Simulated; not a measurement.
**Single-point calculation, with input and output: Sn$_{2}$As$_{3}$**

- system: Sn$_{2}$As$_{3}$ (P6/mmm, 5 atoms in the cell)
- method: DFT, PBE, plane waves, PAW, no spin polarisation

The structure was made by a generator, so it may or may not be a known phase. Figures and captions count atoms from 1; the log counts them from 0 in places.

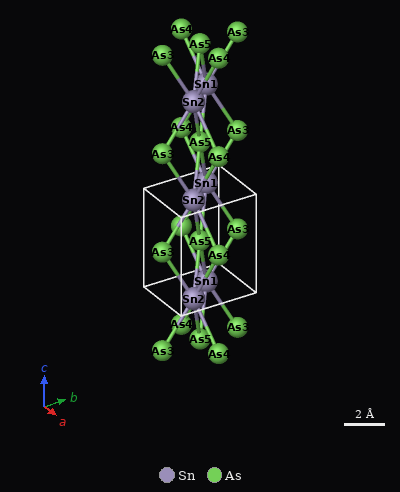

The input geometry (ball-and-stick view of the cell of the calculation, repeated 1 × 1 × 2, seen slightly off an axis; bonded neighbours outside the cell are drawn too; atoms are numbered from 1 in the order of the input). An atom can appear more than once, as a periodic image.

### Summary

```csv
quantity,value
outcome,converged
space group (tolerance 0.01 Å),P6/mmm (191)
electrons treated,73
free energy,−26615.2418 eV
Fermi energy,8.020 eV
gap on the k-point mesh,none (metallic)
pressure,0.33 GPa
largest force (length of the vector),under 0.001 eV/Å
hardware,"1 thread of Intel Xeon @ 2.50GHz (Skylake/Cascade Lake), 189 GiB of memory available, shared host"
wall time,16 s
peak memory,0.45 GiB
```

Settings chosen away from the usual ones: kpoints.mp_grid.grid set to [5, 5, 6] (from [6, 6, 8]). These settings are looser than, or depart from, a standard set-up, so the numbers are not reference values for this system.

### Input file
```yaml
crystal:
  lattice:
    - [5.7560711073, 0.0, 0.0]
    - [-2.8780355536, 4.9849038049, 0.0]
    - [0.0, 0.0, 5.1452178986]
  atoms:
    - { symbol: Sn, position: [0.3333333333, 0.6666666667, 0.0] }
    - { symbol: Sn, position: [0.6666666667, 0.3333333333, 0.0] }
    - { symbol: As, position: [0.5, 0.0, 0.5] }
    - { symbol: As, position: [0.0, 0.5, 0.5] }
    - { symbol: As, position: [0.5, 0.5, 0.5] }
basis:
  ecutwfc: 420
kpoints:
  mp_grid: { grid: [5, 5, 6] }
hamiltonian:
  xc: pbe
scf:
  occupations: { method: gaussian, width: 0.1 }
output:
  forces: true
  eigenvalues: true
  stress: true
```

Command:
```bash
dft run input.yaml --threads 1 --pin off --max-ram 2560MiB --backend cpu --events-out ev --progress --plain --runs-dir out
```

### What the program printed
```
Engine: dft, x86_64-unknown-linux-gnu
Pseudopotentials: kind: paw
Pseudopotential: Sn, paw, valence charge 14, recommended cutoff 420 eV (normal), Sn.paw
Pseudopotential: As, paw, valence charge 15, recommended cutoff 420 eV (normal), As.paw
Functional definition: PBE
  parameter kappa = 0.804
  parameter beta = 0.06672455060314922
  exchange = pbe_x(kappa = kappa, mu = beta*pi^2/3)
  correlation = pbe_c(beta = beta)
Crystal: 5 atoms, lattice volume = 147.634 Å³
Basis set: ecut = 420 eV, 2873 PW (Γ), exchange–correlation on 80×80×72 points (8 copies of the dense FFT grid, shifted against one another)
Bands: 44, of which v1, the nominal top of the filled ones, is band 37 counted from 1 (36 counted from 0)
Symmetry: 24 space group operations
Space group: P6/mmm (ITA 191), of the structure as read, at distance tolerance 5.3e-5 Å
k-points: 20 of 150
Non-local potential: Sn, projectors of the file, l = 0: 2, l = 1: 2, l = 2: 2, l = 3: 2
Non-local potential: As, projectors of the file, l = 0: 2, l = 1: 2, l = 2: 3, l = 3: 1
PAW form: soft (Blöchl's): semilocal exchange-correlation on the pseudo side does not see the compensation charge
PAW one-centre angular grid: Sn, 590 points (default); XC on 64 Gauss nodes
PAW one-centre angular grid: As, 590 points (default); XC on 64 Gauss nodes
Initial density: superposition of atomic densities (neutral atoms: chi_scale 0, normalization atom), corrected by the library's trained network
Initial wavefunctions: pseudopotential atomic-orbital guess
Functional: x = pbe(κ = 0.804, μ = 0.2195149727645171), c = pbe(β = 0.06672455060314922)
SCF iter   1: F=—  HF=-26615.244230 eV  |F-HF|=—  |Δ(HF+E_count)|=         —  Δρ=2.26e-3  dr2=2.25e-2  ethr=1.77e-3  ⟨swp⟩=6.5  Hψ=3285  notcnv=0
preconditioner: auto → LDOS  [metal: Δε(μ)=0.023 eV  Ē_g=7.879 eV  σ=0.100 eV  W_gap=0.13  n_scr=26 (ndim 8)  ℏωp=14.7 eV  f_vac=0.157  D(μ)=5.94/eV (n_scr^D=46)  β→1.0]
SCF iter   2: F=—  HF=-26615.242015 eV  |F-HF|=—  |Δ(HF+E_count)|=   2.22e-3  Δρ=1.08e-3  dr2=1.80e-3  ethr=3.08e-5  ⟨swp⟩=2.0  Hψ=1493  notcnv=0  defer=9
SCF iter   3: F=—  HF=-26615.242258 eV  |F-HF|=—  |Δ(HF+E_count)|=   2.43e-4  Δρ=7.67e-4  dr2=8.28e-4  ethr=2.47e-6  ⟨swp⟩=2.0  Hψ=1552  notcnv=0  defer=9
SCF iter   4: F=—  HF=-26615.241808 eV  |F-HF|=—  |Δ(HF+E_count)|=   4.50e-4  Δρ=8.88e-5  dr2=1.24e-5  ethr=1.13e-6  ⟨swp⟩=3.0  Hψ=1710  notcnv=0  defer=9
SCF iter   5: F=—  HF=-26615.241823 eV  |F-HF|=—  |Δ(HF+E_count)|=   1.56e-5  Δρ=2.99e-5  dr2=3.62e-6  ethr=1.70e-8  ⟨swp⟩=2.0  Hψ=1585  notcnv=0  defer=9
SCF iter   6: F=—  HF=-26615.241823 eV  |F-HF|=—  |Δ(HF+E_count)|=   9.26e-7  Δρ=1.15e-5  dr2=4.37e-7  ethr=4.96e-9  ⟨swp⟩=2.0  Hψ=1580  notcnv=0  defer=9
SCF iter   7: F=-26615.241823 eV  HF=-26615.241823 eV  |F-HF|=1.11e-8  |Δ(HF+E_count)|=   9.86e-8  Δρ=2.42e-6  dr2=3.23e-8  ethr=1.37e-10  ⟨swp⟩=9.3  Hψ=3721  notcnv=0
SCF 1 converged in 7 iterations: F = -26615.241823 eV  dr2 = 3.23e-8
  greatest PAW one-centre occupation: 0.999 electrons in one spin orbital (limit 2), on the As atom at site 2 (counted from 0), in its partial waves of l = 2
```

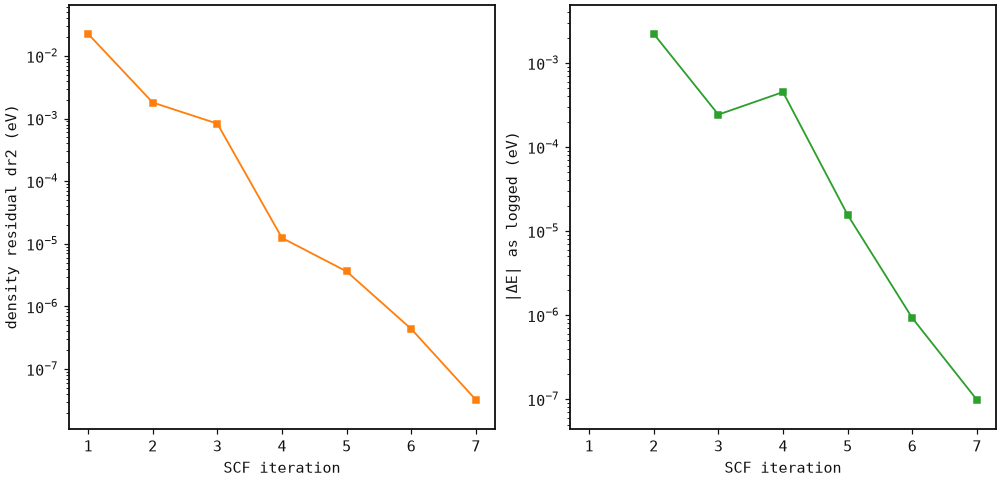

Convergence of the self-consistent field: density residual dr2 and size of the energy change against the SCF iteration. The residual falls at every step.

```
SCF converged after 7 iterations
Free energy (F): -26615.241823 eV
Harris-Foulkes:  -26615.241823 eV  (|F-HF|=1.11e-8)
Internal energy: -26615.210262 eV  (E = F + TS)
E sigma→0 (E₀):  -26615.226042 eV
Entropy (-TS):   -0.031560 eV (-6.312 meV/atom)
Fermi energy:    8.020158 eV
--- Per-component energies (eV) ---
  E_band       = -1065.713399
  E_kinetic    = 676.198221
  E_local      = -8765.622492  (includes V_loc(G=0)·N_el)
  E_nonlocal   = -2078.862632
  E_hartree    = 4766.567100
  E_xc         = -1002.308490
  E_vxc        = -428.330711  (∫ρ·V_xc dr)
  E_paw        = -13770.593375  (= ΣΔE_a)
  E_vpaw       = -2.217982  (= ΣTr[D̂ρ^β])
  E_aug_tail   = 0.000025  (compensation charges beyond the density's cutoff)
  E_ewald      = -6440.588618
  E_smearing   = -0.031560  (= −TS)
  E_closure    = -0.000000  (closes the sum)
  Σ components = -26615.241823   (vs F -26615.241823, Δ=0.00e0)
--- Forces (eV/Å), atoms counted from 1 ---
  atom   1  Sn    -0.00000000     0.00000000     0.00000000
  atom   2  Sn     0.00000000    -0.00000000     0.00000000
  atom   3  As    -0.00000000     0.00000000     0.00000000
  atom   4  As     0.00000000     0.00000000     0.00000000
  atom   5  As    -0.00000000    -0.00000000     0.00000000
  max |Σ_I F_I| component: 1.85e-17 eV/Å
--- Stress (GPa, compression-positive) ---
       -0.387305       0.000000       0.000000
        0.000000      -0.387305       0.000000
        0.000000       0.000000       1.760507
  P = ⅓ Tr σ = 0.3286 GPa (3.286 kbar)
--- Band table (eV; the first three rows and the last of 20) ---
  k-point 0: bands = ["-28.1997", "-28.1836", "-28.1836", "-28.1695", "-28.1518", "-28.1518", "-28.1476", "-28.1476", "-28.1254", "-28.1246", "-28.1195", "-28.1195", "-28.1137", "-28.1137", "-28.1131", "-13.8196", "-13.8083", "-13.8083", "-13.7936", "-13.7936", "-13.7524", "-13.7524", "-13.7508", "-13.7508", "-13.7504", "-5.4863", "-1.6059", "-1.6059", "0.5258", "0.9078", "2.6271", "4.3893", "4.3893", "5.3861", "7.1329", "7.1329", "7.3298", "7.3298", "8.0629", "10.6033", "10.6801", "10.6801", "11.4046", "12.2870"]
  k-point 1: bands = ["-28.1997", "-28.1836", "-28.1836", "-28.1696", "-28.1518", "-28.1518", "-28.1476", "-28.1476", "-28.1254", "-28.1246", "-28.1195", "-28.1195", "-28.1137", "-28.1137", "-28.1131", "-13.8178", "-13.8083", "-13.8083", "-13.7943", "-13.7943", "-13.7523", "-13.7523", "-13.7512", "-13.7512", "-13.7489", "-5.4117", "-1.5580", "-1.5580", "-0.0439", "0.6676", "3.9678", "4.4565", "4.4565", "4.5078", "5.8151", "5.8151", "8.9581", "8.9581", "9.2532", "10.1188", "10.1188", "10.7344", "11.4203", "12.3023"]
  k-point 2: bands = ["-28.1997", "-28.1836", "-28.1836", "-28.1697", "-28.1517", "-28.1517", "-28.1476", "-28.1476", "-28.1254", "-28.1246", "-28.1196", "-28.1196", "-28.1137", "-28.1137", "-28.1131", "-13.8142", "-13.8083", "-13.8083", "-13.7956", "-13.7956", "-13.7522", "-13.7522", "-13.7520", "-13.7520", "-13.7461", "-5.2410", "-1.4564", "-1.4564", "-1.0731", "1.0681", "3.2723", "4.6045", "4.6045", "4.8666", "4.8666", "6.1982", "9.3226", "9.3226", "10.7393", "10.7393", "11.0490", "11.3565", "11.4522", "11.7650"]
  k-point 19: bands = ["-28.1857", "-28.1743", "-28.1720", "-28.1624", "-28.1585", "-28.1569", "-28.1535", "-28.1509", "-28.1423", "-28.1209", "-28.1204", "-28.1190", "-28.1174", "-28.1158", "-28.1153", "-13.8442", "-13.8204", "-13.8105", "-13.8006", "-13.7806", "-13.7687", "-13.7482", "-13.7476", "-13.7385", "-13.7147", "-4.1888", "-3.5867", "-1.6361", "-0.4754", "0.1660", "4.0099", "4.0125", "5.6744", "6.1316", "7.0725", "8.0883", "8.2317", "8.3673", "9.7487", "10.0476", "10.4177", "10.6118", "10.9495", "11.1560"]
```
